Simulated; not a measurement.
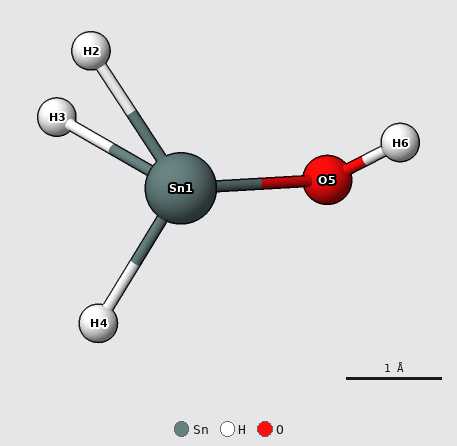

The structure as given in the input (ball-and-stick view, seen at a tilt; atoms are numbered from 1 in the order of the input). Sticks mark near contacts.

SnH$_{4}$O: molecular dynamics (part 1 of 3)

- system: SnH$_{4}$O
- method: RKS PBE0/def2-mTZVP

It belongs to a series of runs on one base structure; here: dynamics from the highest image of the converged band. Figures and captions count atoms from 1; the log counts them from 0 in places.

Input:
```yaml
crystal:
  periodic: [false, false, false]
  atoms:
    - { symbol: Sn, position_ang: [-0.353772, 0.085574, 0.506101] }
    - { symbol: H, position_ang: [1.034055, -0.049985, 1.529398] }
    - { symbol: H, position_ang: [1.556661, 0.108402, 0.167316] }
    - { symbol: H, position_ang: [-0.295487, 1.369109, -0.616099] }
    - { symbol: O, position_ang: [-0.728428, -1.577179, -0.525479] }
    - { symbol: H, position_ang: [-1.275027, -2.180522, -0.010338] }
basis:
  gaussian: { orbitals: def2-mTZVP }
hamiltonian:
  xc: pbe0
md:
  timestep: 0.5
  n_steps: 200
  ensemble: nve
  temperature: 300.0
  initial_velocities: maxwell_boltzmann
  seed: 5503
```

Machine: 1 thread of Intel Xeon (Granite Rapids), 32 GiB of memory available, shared host.

Launch command:
```bash
dft run input.yaml --threads 1 --pin off --max-ram 2048MiB --backend cpu --events-out ev --progress --plain --runs-dir out
```

What the program printed:
```
Engine: dft, x86_64-unknown-linux-gnu
Functional definition: PBE0
  parameter a = 0.25
  parameter kappa = 0.804
  parameter beta = 0.06672455060314922
  exchange = (1 - a)*pbe_x(kappa = kappa, mu = beta*pi^2/3) + a*exact_x
  correlation = pbe_c(beta = beta)
863 factors; integrals over basis functions are off by at most 3.9e-4 eV
mean field evaluation 1: about -7933.6930 eV, gradient 5.7e1 eV
mean field evaluation 2: about -7882.2939 eV, gradient 1.5e2 eV
mean field evaluation 4: about -7938.5564 eV, gradient 1.3e1 eV
mean field evaluation 8: about -7939.3661 eV, gradient 3.0e-1 eV
mean field evaluation 16: about -7939.3663 eV, gradient 3.2e-5 eV
mean field -7939.36628453 eV, -291.7663294607 hartree, gradient 3.2e-5 eV, S^2 0.000000; 0 other end points of the search recorded, 0 dependent functions left out
the calculation of the forces begins
reference -7939.36631913 eV, -291.7663307323 hartree; 17, 17 occupied and 55, 55 virtual orbitals, 863 factors
md step     0: t =     0.00 fs  T =   300.0 K  F+E_penalty+E_count = -7939.36628453 eV  E_kin = 0.155112 eV  conserved = -7939.21117253 eV  (26 SCF iters)
these checks for a lower state are left out or cut short: starts, cluster_reference, orbital_swaps, neighbouring_geometries, increment
863 factors; integrals over basis functions are off by at most 3.9e-4 eV
mean field -7939.36156116 eV, -291.7661558800 hartree, gradient 1.4e-5 eV, S^2 0.000000; 0 other end points of the search recorded, 0 dependent functions left out
the calculation of the forces begins
reference -7939.36159581 eV, -291.7661571535 hartree; 17, 17 occupied and 55, 55 virtual orbitals, 863 factors
md step     1: t =     0.50 fs  T =   291.2 K  F+E_penalty+E_count = -7939.36156116 eV  E_kin = 0.150571 eV  conserved = -7939.21099023 eV  (32 SCF iters)
[... from here on the SCF iterations and repeated set-up lines of each step are left out, up to the last step ...]
md step     2: t =     1.00 fs  T =   269.1 K  F+E_penalty+E_count = -7939.34979237 eV  E_kin = 0.139142 eV  conserved = -7939.21065065 eV  (32 SCF iters)
md step     3: t =     1.50 fs  T =   243.4 K  F+E_penalty+E_count = -7939.33614124 eV  E_kin = 0.125828 eV  conserved = -7939.21031288 eV  (31 SCF iters)
md step     4: t =     2.00 fs  T =   223.9 K  F+E_penalty+E_count = -7939.32586729 eV  E_kin = 0.115774 eV  conserved = -7939.21009326 eV  (31 SCF iters)
md step     5: t =     2.50 fs  T =   217.4 K  F+E_penalty+E_count = -7939.32243168 eV  E_kin = 0.112381 eV  conserved = -7939.21005053 eV  (24 SCF iters)
md step     6: t =     3.00 fs  T =   225.0 K  F+E_penalty+E_count = -7939.32650949 eV  E_kin = 0.116320 eV  conserved = -7939.21018996 eV  (25 SCF iters)
md step     7: t =     3.50 fs  T =   242.6 K  F+E_penalty+E_count = -7939.33590305 eV  E_kin = 0.125440 eV  conserved = -7939.21046342 eV  (31 SCF iters)
md step     8: t =     4.00 fs  T =   262.3 K  F+E_penalty+E_count = -7939.34636160 eV  E_kin = 0.135598 eV  conserved = -7939.21076325 eV  (31 SCF iters)
md step     9: t =     4.50 fs  T =   275.5 K  F+E_penalty+E_count = -7939.35335120 eV  E_kin = 0.142421 eV  conserved = -7939.21093047 eV  (31 SCF iters)
md step    10: t =     5.00 fs  T =   278.0 K  F+E_penalty+E_count = -7939.35455215 eV  E_kin = 0.143740 eV  conserved = -7939.21081185 eV  (31 SCF iters)
md step    11: t =     5.50 fs  T =   274.2 K  F+E_penalty+E_count = -7939.35212364 eV  E_kin = 0.141749 eV  conserved = -7939.21037508 eV  (30 SCF iters)
md step    12: t =     6.00 fs  T =   277.0 K  F+E_penalty+E_count = -7939.35300772 eV  E_kin = 0.143204 eV  conserved = -7939.20980392 eV  (30 SCF iters)
md step    13: t =     6.50 fs  T =   302.9 K  F+E_penalty+E_count = -7939.36602278 eV  E_kin = 0.156601 eV  conserved = -7939.20942166 eV  (30 SCF iters)
md step    14: t =     7.00 fs  T =   362.9 K  F+E_penalty+E_count = -7939.39704687 eV  E_kin = 0.187622 eV  conserved = -7939.20942494 eV  (30 SCF iters)
md step    15: t =     7.50 fs  T =   457.4 K  F+E_penalty+E_count = -7939.44616133 eV  E_kin = 0.236473 eV  conserved = -7939.20968784 eV  (30 SCF iters)
md step    16: t =     8.00 fs  T =   579.5 K  F+E_penalty+E_count = -7939.50950521 eV  E_kin = 0.299626 eV  conserved = -7939.20987965 eV  (30 SCF iters)
md step    17: t =     8.50 fs  T =   724.2 K  F+E_penalty+E_count = -7939.58419931 eV  E_kin = 0.374443 eV  conserved = -7939.20975615 eV  (27 SCF iters)
md step    18: t =     9.00 fs  T =   895.2 K  F+E_penalty+E_count = -7939.67215971 eV  E_kin = 0.462830 eV  conserved = -7939.20932977 eV  (31 SCF iters)
md step    19: t =     9.50 fs  T =  1105.0 K  F+E_penalty+E_count = -7939.78018303 eV  E_kin = 0.571318 eV  conserved = -7939.20886504 eV  (29 SCF iters)
md step    20: t =    10.00 fs  T =  1368.0 K  F+E_penalty+E_count = -7939.91619840 eV  E_kin = 0.707335 eV  conserved = -7939.20886356 eV  (28 SCF iters)
md step    21: t =    10.50 fs  T =  1686.2 K  F+E_penalty+E_count = -7940.08198120 eV  E_kin = 0.871835 eV  conserved = -7939.21014668 eV  (29 SCF iters)
md step    22: t =    11.00 fs  T =  2026.4 K  F+E_penalty+E_count = -7940.26160625 eV  E_kin = 1.047730 eV  conserved = -7939.21387578 eV  (29 SCF iters)
md step    23: t =    11.50 fs  T =  2294.0 K  F+E_penalty+E_count = -7940.40678028 eV  E_kin = 1.186103 eV  conserved = -7939.22067713 eV  (30 SCF iters)
md step    24: t =    12.00 fs  T =  2336.9 K  F+E_penalty+E_count = -7940.43524095 eV  E_kin = 1.208297 eV  conserved = -7939.22694439 eV  (30 SCF iters)
md step    25: t =    12.50 fs  T =  2081.9 K  F+E_penalty+E_count = -7940.29669857 eV  E_kin = 1.076422 eV  conserved = -7939.22027642 eV  (30 SCF iters)
md step    26: t =    13.00 fs  T =  1815.1 K  F+E_penalty+E_count = -7940.13750182 eV  E_kin = 0.938457 eV  conserved = -7939.19904502 eV  (29 SCF iters)
md step    27: t =    13.50 fs  T =  2040.4 K  F+E_penalty+E_count = -7940.25639766 eV  E_kin = 1.054984 eV  conserved = -7939.20141415 eV  (28 SCF iters)
md step    28: t =    14.00 fs  T =  2702.5 K  F+E_penalty+E_count = -7940.62070537 eV  E_kin = 1.397281 eV  conserved = -7939.22342412 eV  (28 SCF iters)
md step    29: t =    14.50 fs  T =  3257.3 K  F+E_penalty+E_count = -7940.91313714 eV  E_kin = 1.684167 eV  conserved = -7939.22897005 eV  (30 SCF iters)
md step    30: t =    15.00 fs  T =  3444.8 K  F+E_penalty+E_count = -7941.00385352 eV  E_kin = 1.781121 eV  conserved = -7939.22273275 eV  (30 SCF iters)
md step    31: t =    15.50 fs  T =  3354.7 K  F+E_penalty+E_count = -7940.95075201 eV  E_kin = 1.734505 eV  conserved = -7939.21624717 eV  (30 SCF iters)
md step    32: t =    16.00 fs  T =  3146.1 K  F+E_penalty+E_count = -7940.83907353 eV  E_kin = 1.626647 eV  conserved = -7939.21242640 eV  (30 SCF iters)
md step    33: t =    16.50 fs  T =  2927.6 K  F+E_penalty+E_count = -7940.72417221 eV  E_kin = 1.513665 eV  conserved = -7939.21050727 eV  (30 SCF iters)
md step    34: t =    17.00 fs  T =  2758.0 K  F+E_penalty+E_count = -7940.63541904 eV  E_kin = 1.426010 eV  conserved = -7939.20940893 eV  (30 SCF iters)
md step    35: t =    17.50 fs  T =  2671.9 K  F+E_penalty+E_count = -7940.59003329 eV  E_kin = 1.381458 eV  conserved = -7939.20857545 eV  (30 SCF iters)
md step    36: t =    18.00 fs  T =  2694.1 K  F+E_penalty+E_count = -7940.60093776 eV  E_kin = 1.392979 eV  conserved = -7939.20795841 eV  (28 SCF iters)
md step    37: t =    18.50 fs  T =  2842.2 K  F+E_penalty+E_count = -7940.67741060 eV  E_kin = 1.469528 eV  conserved = -7939.20788235 eV  (30 SCF iters)
md step    38: t =    19.00 fs  T =  3116.0 K  F+E_penalty+E_count = -7940.82012295 eV  E_kin = 1.611086 eV  conserved = -7939.20903707 eV  (30 SCF iters)
md step    39: t =    19.50 fs  T =  3478.0 K  F+E_penalty+E_count = -7941.01087208 eV  E_kin = 1.798282 eV  conserved = -7939.21259017 eV  (30 SCF iters)
md step    40: t =    20.00 fs  T =  3822.5 K  F+E_penalty+E_count = -7941.19639731 eV  E_kin = 1.976396 eV  conserved = -7939.22000091 eV  (29 SCF iters)
md step    41: t =    20.50 fs  T =  3949.6 K  F+E_penalty+E_count = -7941.27271334 eV  E_kin = 2.042099 eV  conserved = -7939.23061439 eV  (29 SCF iters)
md step    42: t =    21.00 fs  T =  3636.8 K  F+E_penalty+E_count = -7941.11364005 eV  E_kin = 1.880393 eV  conserved = -7939.23324674 eV  (29 SCF iters)
md step    43: t =    21.50 fs  T =  2990.1 K  F+E_penalty+E_count = -7940.75364106 eV  E_kin = 1.545992 eV  conserved = -7939.20764950 eV  (29 SCF iters)
md step    44: t =    22.00 fs  T =  2719.7 K  F+E_penalty+E_count = -7940.59535139 eV  E_kin = 1.406208 eV  conserved = -7939.18914302 eV  (30 SCF iters)
md step    45: t =    22.50 fs  T =  3204.6 K  F+E_penalty+E_count = -7940.87584440 eV  E_kin = 1.656890 eV  conserved = -7939.21895458 eV  (30 SCF iters)
md step    46: t =    23.00 fs  T =  3798.2 K  F+E_penalty+E_count = -7941.19858302 eV  E_kin = 1.963816 eV  conserved = -7939.23476742 eV  (29 SCF iters)
md step    47: t =    23.50 fs  T =  3955.5 K  F+E_penalty+E_count = -7941.27238427 eV  E_kin = 2.045147 eV  conserved = -7939.22723732 eV  (29 SCF iters)
md step    48: t =    24.00 fs  T =  3734.4 K  F+E_penalty+E_count = -7941.14814357 eV  E_kin = 1.930853 eV  conserved = -7939.21729033 eV  (29 SCF iters)
md step    49: t =    24.50 fs  T =  3371.6 K  F+E_penalty+E_count = -7940.95467175 eV  E_kin = 1.743241 eV  conserved = -7939.21143096 eV  (29 SCF iters)
md step    50: t =    25.00 fs  T =  3034.2 K  F+E_penalty+E_count = -7940.77760675 eV  E_kin = 1.568778 eV  conserved = -7939.20882891 eV  (30 SCF iters)
md step    51: t =    25.50 fs  T =  2804.1 K  F+E_penalty+E_count = -7940.65764638 eV  E_kin = 1.449829 eV  conserved = -7939.20781734 eV  (30 SCF iters)
md step    52: t =    26.00 fs  T =  2715.3 K  F+E_penalty+E_count = -7940.61135809 eV  E_kin = 1.403917 eV  conserved = -7939.20744066 eV  (30 SCF iters)
md step    53: t =    26.50 fs  T =  2779.8 K  F+E_penalty+E_count = -7940.64474691 eV  E_kin = 1.437248 eV  conserved = -7939.20749867 eV  (30 SCF iters)
md step    54: t =    27.00 fs  T =  2993.7 K  F+E_penalty+E_count = -7940.75625994 eV  E_kin = 1.547870 eV  conserved = -7939.20838967 eV  (30 SCF iters)
md step    55: t =    27.50 fs  T =  3326.3 K  F+E_penalty+E_count = -7940.93093112 eV  E_kin = 1.719845 eV  conserved = -7939.21108638 eV  (27 SCF iters)
md step    56: t =    28.00 fs  T =  3693.0 K  F+E_penalty+E_count = -7941.12653049 eV  E_kin = 1.909415 eV  conserved = -7939.21711598 eV  (30 SCF iters)
md step    57: t =    28.50 fs  T =  3920.9 K  F+E_penalty+E_count = -7941.25457828 eV  E_kin = 2.027273 eV  conserved = -7939.22730509 eV  (29 SCF iters)
md step    58: t =    29.00 fs  T =  3765.0 K  F+E_penalty+E_count = -7941.18208310 eV  E_kin = 1.946655 eV  conserved = -7939.23542836 eV  (29 SCF iters)
md step    59: t =    29.50 fs  T =  3153.6 K  F+E_penalty+E_count = -7940.85042063 eV  E_kin = 1.630556 eV  conserved = -7939.21986508 eV  (29 SCF iters)
md step    60: t =    30.00 fs  T =  2637.8 K  F+E_penalty+E_count = -7940.55211240 eV  E_kin = 1.363862 eV  conserved = -7939.18825000 eV  (30 SCF iters)
md step    61: t =    30.50 fs  T =  2901.8 K  F+E_penalty+E_count = -7940.70745642 eV  E_kin = 1.500329 eV  conserved = -7939.20712733 eV  (30 SCF iters)
md step    62: t =    31.00 fs  T =  3561.2 K  F+E_penalty+E_count = -7941.07557653 eV  E_kin = 1.841277 eV  conserved = -7939.23429944 eV  (29 SCF iters)
md step    63: t =    31.50 fs  T =  3867.8 K  F+E_penalty+E_count = -7941.23135727 eV  E_kin = 1.999798 eV  conserved = -7939.23155931 eV  (29 SCF iters)
md step    64: t =    32.00 fs  T =  3712.4 K  F+E_penalty+E_count = -7941.13975372 eV  E_kin = 1.919461 eV  conserved = -7939.22029320 eV  (29 SCF iters)
md step    65: t =    32.50 fs  T =  3335.5 K  F+E_penalty+E_count = -7940.93700657 eV  E_kin = 1.724573 eV  conserved = -7939.21243380 eV  (29 SCF iters)
md step    66: t =    33.00 fs  T =  2952.7 K  F+E_penalty+E_count = -7940.73533284 eV  E_kin = 1.526643 eV  conserved = -7939.20869010 eV  (30 SCF iters)
md step    67: t =    33.50 fs  T =  2678.8 K  F+E_penalty+E_count = -7940.59244264 eV  E_kin = 1.385035 eV  conserved = -7939.20740743 eV  (30 SCF iters)
md step    68: t =    34.00 fs  T =  2557.7 K  F+E_penalty+E_count = -7940.52964738 eV  E_kin = 1.322430 eV  conserved = -7939.20721715 eV  (29 SCF iters)
md step    69: t =    34.50 fs  T =  2598.0 K  F+E_penalty+E_count = -7940.55075649 eV  E_kin = 1.343277 eV  conserved = -7939.20747968 eV  (29 SCF iters)
md step    70: t =    35.00 fs  T =  2791.2 K  F+E_penalty+E_count = -7940.65147215 eV  E_kin = 1.443179 eV  conserved = -7939.20829364 eV  (30 SCF iters)
md step    71: t =    35.50 fs  T =  3109.3 K  F+E_penalty+E_count = -7940.81809106 eV  E_kin = 1.607630 eV  conserved = -7939.21046062 eV  (30 SCF iters)
md step    72: t =    36.00 fs  T =  3482.6 K  F+E_penalty+E_count = -7941.01609255 eV  E_kin = 1.800637 eV  conserved = -7939.21545597 eV  (30 SCF iters)
md step    73: t =    36.50 fs  T =  3764.1 K  F+E_penalty+E_count = -7941.17082553 eV  E_kin = 1.946187 eV  conserved = -7939.22463866 eV  (29 SCF iters)
md step    74: t =    37.00 fs  T =  3720.0 K  F+E_penalty+E_count = -7941.15793548 eV  E_kin = 1.923410 eV  conserved = -7939.23452590 eV  (26 SCF iters)
md step    75: t =    37.50 fs  T =  3199.5 K  F+E_penalty+E_count = -7940.88082151 eV  E_kin = 1.654280 eV  conserved = -7939.22654115 eV  (29 SCF iters)
md step    76: t =    38.00 fs  T =  2592.9 K  F+E_penalty+E_count = -7940.53330793 eV  E_kin = 1.340613 eV  conserved = -7939.19269445 eV  (30 SCF iters)
md step    77: t =    38.50 fs  T =  2684.1 K  F+E_penalty+E_count = -7940.58603280 eV  E_kin = 1.387776 eV  conserved = -7939.19825683 eV  (29 SCF iters)
md step    78: t =    39.00 fs  T =  3359.3 K  F+E_penalty+E_count = -7940.96797197 eV  E_kin = 1.736881 eV  conserved = -7939.23109084 eV  (30 SCF iters)
md step    79: t =    39.50 fs  T =  3806.6 K  F+E_penalty+E_count = -7941.20240100 eV  E_kin = 1.968141 eV  conserved = -7939.23425975 eV  (29 SCF iters)
md step    80: t =    40.00 fs  T =  3752.7 K  F+E_penalty+E_count = -7941.16358114 eV  E_kin = 1.940299 eV  conserved = -7939.22328234 eV  (29 SCF iters)
md step    81: t =    40.50 fs  T =  3401.5 K  F+E_penalty+E_count = -7940.97281917 eV  E_kin = 1.758728 eV  conserved = -7939.21409097 eV  (29 SCF iters)
md step    82: t =    41.00 fs  T =  2996.5 K  F+E_penalty+E_count = -7940.75840112 eV  E_kin = 1.549320 eV  conserved = -7939.20908064 eV  (30 SCF iters)
md step    83: t =    41.50 fs  T =  2686.8 K  F+E_penalty+E_count = -7940.59622139 eV  E_kin = 1.389169 eV  conserved = -7939.20705282 eV  (29 SCF iters)
md step    84: t =    42.00 fs  T =  2538.0 K  F+E_penalty+E_count = -7940.51892660 eV  E_kin = 1.312232 eV  conserved = -7939.20669493 eV  (29 SCF iters)
md step    85: t =    42.50 fs  T =  2565.0 K  F+E_penalty+E_count = -7940.53331061 eV  E_kin = 1.326188 eV  conserved = -7939.20712289 eV  (29 SCF iters)
md step    86: t =    43.00 fs  T =  2756.0 K  F+E_penalty+E_count = -7940.63302503 eV  E_kin = 1.424964 eV  conserved = -7939.20806093 eV  (28 SCF iters)
md step    87: t =    43.50 fs  T =  3080.5 K  F+E_penalty+E_count = -7940.80272383 eV  E_kin = 1.592728 eV  conserved = -7939.20999556 eV  (29 SCF iters)
md step    88: t =    44.00 fs  T =  3475.7 K  F+E_penalty+E_count = -7941.01128384 eV  E_kin = 1.797059 eV  conserved = -7939.21422490 eV  (30 SCF iters)
md step    89: t =    44.50 fs  T =  3814.2 K  F+E_penalty+E_count = -7941.19444563 eV  E_kin = 1.972081 eV  conserved = -7939.22236431 eV  (29 SCF iters)
md step    90: t =    45.00 fs  T =  3879.6 K  F+E_penalty+E_count = -7941.23882118 eV  E_kin = 2.005912 eV  conserved = -7939.23290900 eV  (29 SCF iters)
```

Timing: the PBE0/def2-mTZVP dynamics run behind this (6 atoms in its input) took 6.1 min of wall time on one thread of Intel Xeon 6975P-C (Granite Rapids). The machine was shared, so the time is rough. The program was a development build.
